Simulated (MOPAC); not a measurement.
# RM1 run of C3H8S (ethyl methyl sulfide)

What is the vertical ionisation energy of C3H8S (ethyl methyl sulfide) at RM1? 

The calculation is run with MOPAC 23.2.5.

3 further runs of the same task are left out: 3 set aside as unsound or not needed.

**1. Starting point**

C3H8S has 12 atoms, charge 0, and is taken as a singlet. SMILES: `CCSC`. Geometry: optimised at RM1. This is one conformer, not always the lowest.

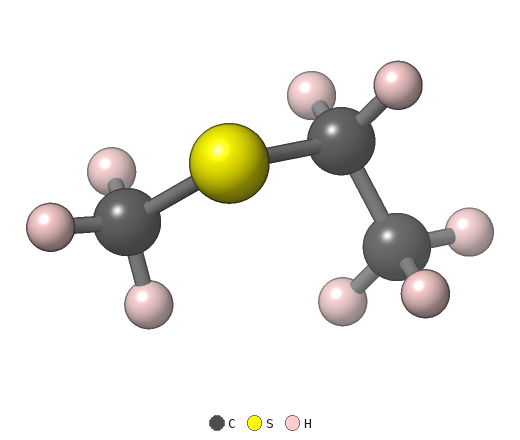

The structure, seen from a chosen angle (carbon dark grey, sulfur yellow, hydrogen pink).

**2. Vibrational wavenumbers at RM1**

Contents of mol.mop:

```
rm1 thermo(298,398,100) force threads=1 aux(precision=6)
C3H8S frequencies

C     -0.714253 1     1.338805 1     0.220132 1
C     -0.448281 1     0.081016 1     1.012231 1
S      1.204356 1    -0.587003 1     0.696033 1
C      1.013038 1    -1.271348 1    -0.949915 1
H     -0.742471 1     1.156884 1    -0.864167 1
H     -1.683502 1     1.787627 1     0.486422 1
H      0.049714 1     2.110785 1     0.394165 1
H     -1.209419 1    -0.695697 1     0.816849 1
H     -0.476837 1     0.271689 1     2.102036 1
H      0.158055 1    -1.950782 1    -1.019079 1
H      0.896343 1    -0.492922 1    -1.709920 1
H      1.921744 1    -1.838712 1    -1.180523 1
```

Run with:

```sh
$ mopac mol.mop
```

mol.out:

```text
MOPAC v23.2.5
RM1 CALCULATION RESULTS
[...]
           Empirical Formula: C3 H8 S  =    12 atoms
      MOLECULAR POINT GROUP   :   C1
[...]
 DIPOLE           X         Y         Z       TOTAL
 POINT-CHG.    -0.224    -0.247    -0.125     0.356
 HYBRID        -0.618    -0.660    -1.075     1.404
 SUM           -0.842    -0.907    -1.199     1.724
          GRADIENT NORM =   0.04768
[...]
          ZERO POINT ENERGY      63.189 KCAL/MOL
[...]
 FREQUENCY            50.03         C  1 -- C  2         +15.7% (999.0%)      0.0%
[...]
 FREQUENCY           135.04         C  4 -- H 12         +22.8% (353.8%)      0.9%
[...]
 FREQUENCY          3060.27         C  4 -- H 12         +68.2% ( 84.8%)     99.3%
[...]
 FREQUENCY          3063.91         C  4 -- H 10         +56.8% ( 77.3%)     98.3%
[...]
 FREQUENCY          3080.49         C  1 -- H  5         +35.1% ( 57.6%)     96.1%
[...]
 FREQUENCY          3105.07         C  4 -- H 11         +37.2% ( 59.3%)     96.8%
[...]
   TEMP. (K)   PARTITION FUNCTION   H.O.F.    ENTHALPY  HEAT CAPACITY ENTROPY
                                   KCAL/MOL   CAL/MOLE    CAL/K/MOL  CAL/K/MOL
 298.00  VIB.     0.3064D+02                  2172.8132    14.5183    14.0922
         ROT.     0.7783D+05                   888.2803     2.9808    25.3614
         INT.     0.2385D+07                  3061.0935    17.4991    39.4536
         TRA.     0.6425D+27                  1480.4672     4.9680    38.9038
         TOT.                      -19.210    4541.5606    22.4671    78.3574
 298.00  VIB.     0.3064D+02                  2172.8132    14.5183    14.0922
         ROT.     0.7783D+05                   888.2803     2.9808    25.3614
[...]
           FORCE CONSTANT IN CARTESIAN COORDINATES (Millidynes/A)
    ATOM   CHEMICAL       X               Y               Z
   NUMBER   SYMBOL  FORCE CONSTANT  FORCE CONSTANT  FORCE CONSTANT
      1       C        8.007794        7.774542        7.765013
      2       C        7.447017        5.387432        7.680509
      3       S        1.297547        3.474727        3.685549
      4       C        7.384716        7.332648        5.450237
      5       H        1.366839        1.255610        3.807621
      6       H        1.310987        4.484154        0.593241
      7       H        1.343119        1.853710        3.211406
      8       H        1.324990        1.853016        3.228224
      9       H        1.296605        1.464509        3.571653
     10       H        1.121048        2.578299        2.787709
[...]
 * JOB ENDED NORMALLY *
[...]
```

Run time: 0.14 s. Hardware: 1 thread of Arm Neoverse V1, shared host.

**3. The doublet cation: the energy at RM1**

Contents of run.mop:

```
RM1 CHARGE=1 1SCF UHF DOUBLET DISP THREADS=1 AUX(PRECISION=6)
C3H8S

C -0.714253 1 1.338805 1 0.220132 1
C -0.448281 1 0.081016 1 1.012231 1
S 1.204356 1 -0.587003 1 0.696033 1
C 1.013038 1 -1.271348 1 -0.949915 1
H -0.742471 1 1.156884 1 -0.864167 1
H -1.683502 1 1.787627 1 0.486422 1
H 0.049714 1 2.110785 1 0.394165 1
H -1.209419 1 -0.695697 1 0.816849 1
H -0.476837 1 0.271689 1 2.102036 1
H 0.158055 1 -1.950782 1 -1.019079 1
H 0.896343 1 -0.492922 1 -1.709920 1
H 1.921744 1 -1.838712 1 -1.180523 1
```

Run with:

```sh
$ mopac run.mop
```

run.out, shortened:

```text
MOPAC v23.2.5
RM1 CALCULATION RESULTS
[...]
           Empirical Formula: C3 H8 S  =    12 atoms
      MOLECULAR POINT GROUP   :   C1
[...]
     SCF FIELD WAS ACHIEVED
[...]
                              SUM =        177.75562 KCAL/MOL = FINAL HEAT OF FORMATION
          TOTAL ENERGY            =       -670.15108 EV
          ELECTRONIC ENERGY       =      -2390.00071 EV
          CORE-CORE REPULSION     =       1719.84963 EV
          COSMO AREA              =        119.10 SQUARE ANGSTROMS
          COSMO VOLUME            =        107.79 CUBIC ANGSTROMS
          IONIZATION POTENTIAL    =         16.204631 EV
          ALPHA SOMO LUMO (EV)    =        -16.266 -5.629
          BETA  SOMO LUMO (EV)    =        -16.205 -8.180
          NO. OF ALPHA ELECTRONS  =         13
          NO. OF BETA  ELECTRONS  =         12
          MOLECULAR WEIGHT        =         76.1562         POINT GROUP:  C1
[...]
                             CARTESIAN COORDINATES
   1    C       -0.714253000     1.338805000     0.220132000
[...]
              NET ATOMIC CHARGES AND DIPOLE CONTRIBUTIONS
  ATOM NO.   TYPE          CHARGE      No. of ELECS.   s-Pop       p-Pop
    1          C          -0.181474        4.1815     1.15314     3.02833
    2          C          -0.410609        4.4106     1.22445     3.18615
    3          S           0.936543        5.0635     1.89047     3.17298
    4          C          -0.529387        4.5294     1.21121     3.31818
    5          H           0.087478        0.9125     0.91252
    6          H           0.134097        0.8659     0.86590
    7          H           0.094940        0.9051     0.90506
    8          H           0.161552        0.8384     0.83845
    9          H           0.165975        0.8340     0.83403
   10          H           0.178352        0.8216     0.82165
   11          H           0.184223        0.8158     0.81578
   12          H           0.178311        0.8217     0.82169
 DIPOLE           X         Y         Z       TOTAL
 POINT-CHG.     1.978    -1.088     0.841     2.409
 HYBRID        -1.179    -0.165    -0.904     1.495
 SUM            0.799    -1.252    -0.063     1.487
[...]
                    (S**2)  =    0.765024
[...]
 * JOB ENDED NORMALLY *
[...]
```

Wall time 0.04 s (1 thread of Arm Neoverse V1, shared host).

**4. Outcome**

At RM1:

```
                                          quantity           value
                     run 2, RM1: heat of formation  -19.2 kcal/mol
            run 2, RM1: lowest harmonic wavenumber         50 cm⁻¹
           run 2, RM1: highest harmonic wavenumber       3105 cm⁻¹
                     run 2, RM1: zero-point energy    264.4 kJ/mol
                      doublet cation: total energy    -24.62760 Eh
        doublet cation: HOMO energy (over α and β)       -16.20 eV
        doublet cation: LUMO energy (over α and β)        -8.18 eV
                 doublet cation: heat of formation  177.8 kcal/mol
                              doublet cation: ⟨S²⟩           0.765
vertical ionisation energy (to the doublet cation)        8.541 eV
```

In words: The vertical ionisation energy comes to 8.54 eV (824 kJ/mol). All 30 modes (run 2, RM1) are real, so the shape is a minimum at this level.
